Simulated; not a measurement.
C10H10Br2Hf (HfCp2Br2)

```yaml
atoms:
  - { symbol: Hf, position_ang: [0.6900, 0.0092, 0.0028] }
  - { symbol: C, position_ang: [-1.3552, 0.1833, 1.4722] }
  - { symbol: C, position_ang: [-0.4572, 1.1911, 1.9239] }
  - { symbol: C, position_ang: [0.6764, 0.5406, 2.5074] }
  - { symbol: C, position_ang: [0.4825, -0.8605, 2.4026] }
  - { symbol: C, position_ang: [-0.7626, -1.0893, 1.7386] }
  - { symbol: H, position_ang: [-2.3330, 0.3540, 1.0074] }
  - { symbol: H, position_ang: [-0.6056, 2.2753, 1.8459] }
  - { symbol: H, position_ang: [1.5556, 1.0401, 2.9301] }
  - { symbol: H, position_ang: [1.1844, -1.6334, 2.7341] }
  - { symbol: H, position_ang: [-1.1977, -2.0699, 1.5076] }
  - { symbol: C, position_ang: [-1.1841, -0.6403, -1.5436] }
  - { symbol: C, position_ang: [-0.0107, -1.1805, -2.1377] }
  - { symbol: C, position_ang: [0.8202, -0.0938, -2.5464] }
  - { symbol: C, position_ang: [0.1451, 1.1196, -2.2307] }
  - { symbol: C, position_ang: [-1.0847, 0.7898, -1.5933] }
  - { symbol: H, position_ang: [-2.0245, -1.2179, -1.1399] }
  - { symbol: H, position_ang: [0.2303, -2.2449, -2.2378] }
  - { symbol: H, position_ang: [1.8137, -0.1791, -3.0027] }
  - { symbol: H, position_ang: [0.5240, 2.1314, -2.4120] }
  - { symbol: H, position_ang: [-1.8358, 1.5062, -1.2388] }
  - { symbol: Br, position_ang: [2.3342, 2.0002, 0.0274] }
  - { symbol: Br, position_ang: [2.3949, -1.9311, -0.0172] }
```

Geometry: PBE-D4/def2-SVP; core potentials replace the inner electrons of Hf.

Computed with an electronic-structure code, RKS PBE0-D4/def2-TZVP.

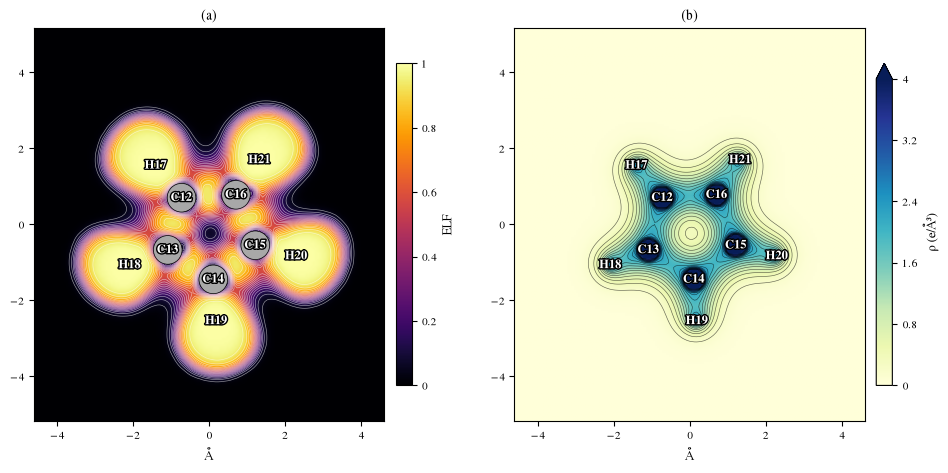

Figure 1. (a) ELF; (b) electron density on the plane of atoms C13, C14 and H19. Grey discs cover the atomic cores in the ELF map.

### Interpret the plot.

The plane passes through C and H nuclei.
C–C (1.42 Å): ρ at the midpoint is about 2 e/Å³; the ELF peaks at about 0.95 between the atoms, as expected for a covalent bond.
C–H (1.10 Å): the density is about 2 e/Å³ at the midpoint; the ELF climbs to about 1 towards the hydrogen, as it does in any bond to H; an ordinary covalent bond to hydrogen.

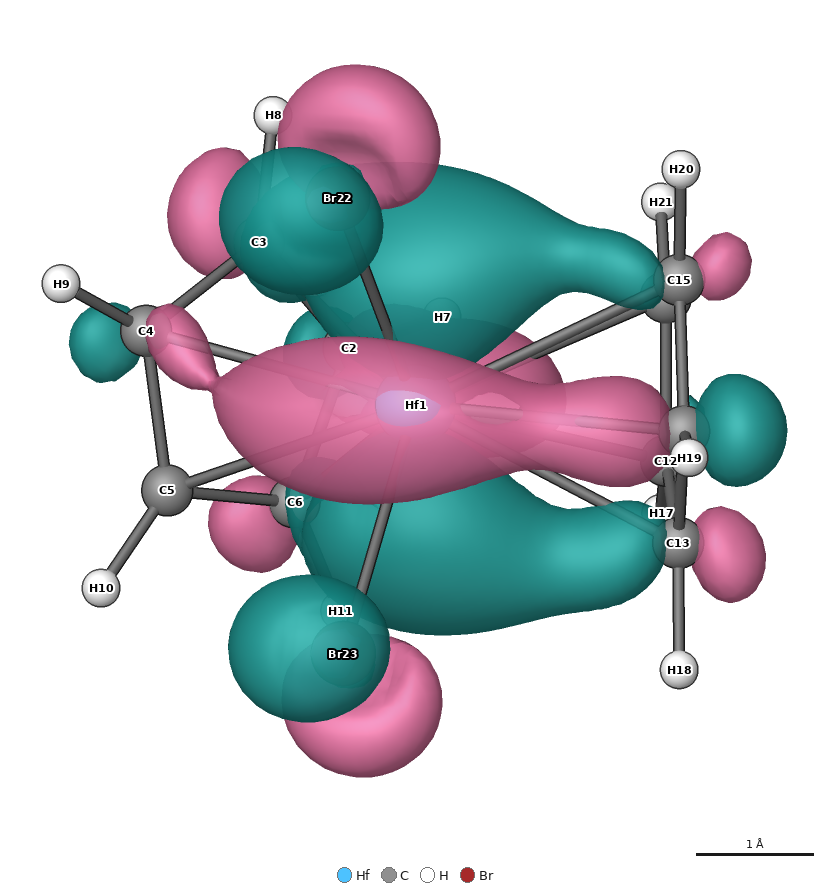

Figure 2. The LUMO at ±0.1 Å⁻³ᐟ² (teal and pink are the two phases), seen at a tilt.

### Where does this orbital lie, and at what energy?

By Hirshfeld shares it lies mainly on Hf1 (about 45 %), Br22 (about 10 %) and Br23 (about 10 %). Its energy is −1.77 eV.

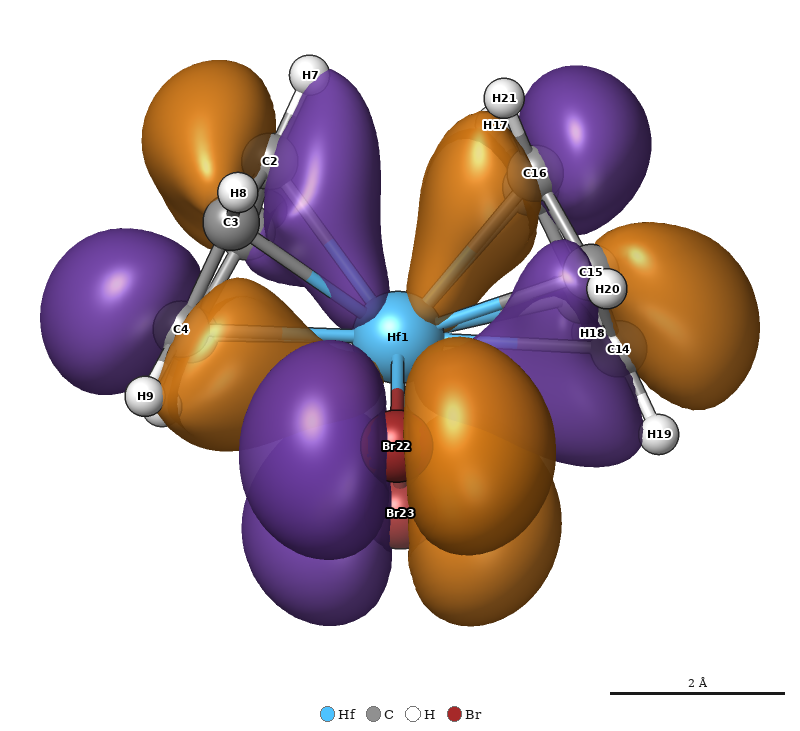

Figure 3. The HOMO at ±0.05 Å⁻³ᐟ² (orange and purple are the two phases), seen from one side.

### Describe this orbital and give its energy.

It lies mainly on Br23 (about 20 %), Br22 (about 15 %), C14 (about 10 %), C4 (about 10 %), C2 (about 5 %) and C5 (about 5 %). Its energy is −6.83 eV.

Cost: the PBE0-D4/def2-TZVP single point behind this (23 atoms in its input) took 55 s on 4 threads of Arm Neoverse V1. The command was `dft run in.yaml --threads 4 --pin off --events-out ev --progress --plain --max-ram 6963MiB`. The host was shared with other jobs. The program was a development build.
